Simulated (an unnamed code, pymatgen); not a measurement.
# What cell gives these lines?

Radiation: Cu Kα1 X-rays, λ = 1.54056 Å. One phase. Its formula is BeCd3. Its calculated density is 7.71 g/cm³.

Simulated with pymatgen: kinematic powder X-ray diffraction, neutral independent atoms without anomalous dispersion, Lorentz-polarisation factor of an unpolarised beam without monochromator; no thermal factor. Listed are lines of intensity 0.1 or more between 10° and 90°.

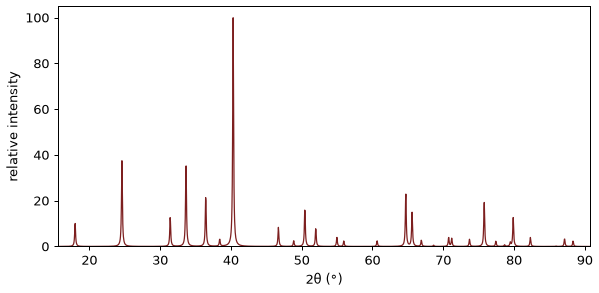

```
2θ (°)      I
17.993   10.3
24.607   37.5
31.429   12.8
33.658   37.0
36.449   22.2
38.422    3.1
40.317  100.0
46.714    8.3
48.877    2.5
50.451   16.9
51.993    8.0
54.977    4.0
55.954    2.4
60.657    2.5
64.711   23.2
65.597   14.8
66.907    2.7
68.639    0.5
70.766    3.9
71.196    3.5
73.708    0.4
73.711    2.7
75.788   19.4
77.436    2.3
78.661    0.7
79.472    1.6
79.885   12.6
82.310    3.9
85.939    0.2
87.140    3.5
88.343    2.4
```

Find the lattice, the cell and the symmetry.

The lines index on hexagonal axes, where 1/d² = 4(h² + hk + k²)/(3a²) + l²/c². Least squares over the listed lines gives 4/(3a²) = 0.041211 and 1/c² = 0.035318 Å⁻².

```
2θ (°)  1/d² obs  hkl  1/d² calc
17.993   0.04121  100    0.04121
24.607   0.07653  101    0.07653
31.429   0.12363  110    0.12363
33.658   0.14127  002    0.14127
36.449   0.16484  200    0.16485
38.422   0.18248  102    0.18248
40.317   0.20016  201    0.20016
46.714   0.26491  112    0.26491
48.877   0.28847  210    0.28848
50.451   0.30612  202    0.30612
51.993   0.32380  211    0.32380
54.977   0.35907  103    0.35907
55.954   0.37091  300    0.37090
60.657   0.42975  212    0.42975
64.711   0.48271  203    0.48271
65.597   0.49454  220    0.49454
66.907   0.51217  302    0.51217
68.639   0.53575  310    0.53575
70.766   0.56509  004    0.56509
71.196   0.57107  311    0.57107
73.708   0.60629  104    0.60630
73.711   0.60634  213    0.60634
75.788   0.63581  222    0.63581
77.436   0.65939  400    0.65938
78.661   0.67701  312    0.67702
79.472   0.68872  114    0.68872
79.885   0.69470  401    0.69470
82.310   0.72994  204    0.72993
85.939   0.78302  320    0.78302
87.140   0.80065  402    0.80065
88.343   0.81833  321    0.81834
```

Cell: a = 5.6880 Å, c = 5.3211 Å; volume 149.1 Å³.

In the true structure no condition holds for general hkl: the lattice is primitive. Further conditions: hhl: l=2n (conditions on zones mark glide planes, those on rows screw axes). Absences alone leave P31c, P-31c, P6_3mc, P-62c and P6_3/mmc; intensities must choose among them.

Z = ρV/(1.6605 M) = 7.71 × 149.1/(1.6605 × 346.25) = 2.00, so Z = 2.

The pattern was computed from this structure, BeCd₃, P6_3/mmc (no. 194):

```csv
site,atom,x,y,z
6h,Cd,0.1684,0.3369,1/4
2d,Be,1/3,2/3,3/4
```

A made-up structure: cell and coordinates come from a r2SCAN relaxation of a made-up starting structure.

Run times and hardware (BeCd3), all on 4 threads of AMD EPYC 9B45 (Zen 5), shared host:

| program | run | level | atoms | k-mesh | cutoff | wall time |
| --- | --- | --- | --- | --- | --- | --- |
| pymatgen | X-ray powder pattern | – | – | – | – | 0.84 s |
| unnamed code | cell relaxation | r2SCAN | 8 | 5×5×6 | 500 eV | 23 s |

[Logs are printed without paths, hosts, clocks, repeated set-up lines and the standing remarks that a program may print on its own settings, such as how far it seeks lower states.]

[A formula made up here can match a known compound.]
